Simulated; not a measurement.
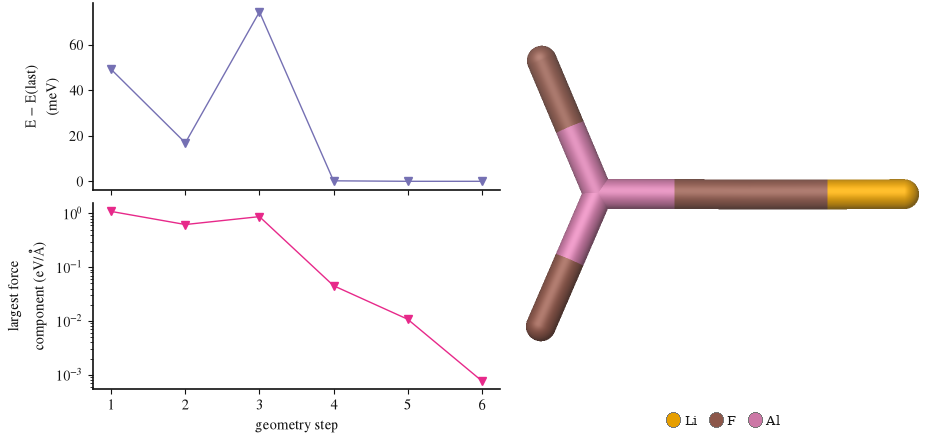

Beside the plot: the molecule at the start.

History of a geometry optimisation.

System: an isomer of formula AlF3Li (charge +1).
Method: RKS PBE0-D4/def2-TZVP.

**How did the optimisation end?**

The optimisation met its thresholds at geometry 6, counting the start as the first. The energy fell by about 49 meV from the first step to the last, with a rise at step 3. The largest force on an atom goes from about 1.1 eV/Å at the start to 8 × 10⁻⁴ eV/Å at the end.

Cost: the PBE0-D4/def2-TZVP relaxation behind this (5 atoms in its input) took 16 s of wall time on 2 threads of Arm Neoverse V1. The host was shared, so the time is rough. The program was a development build.
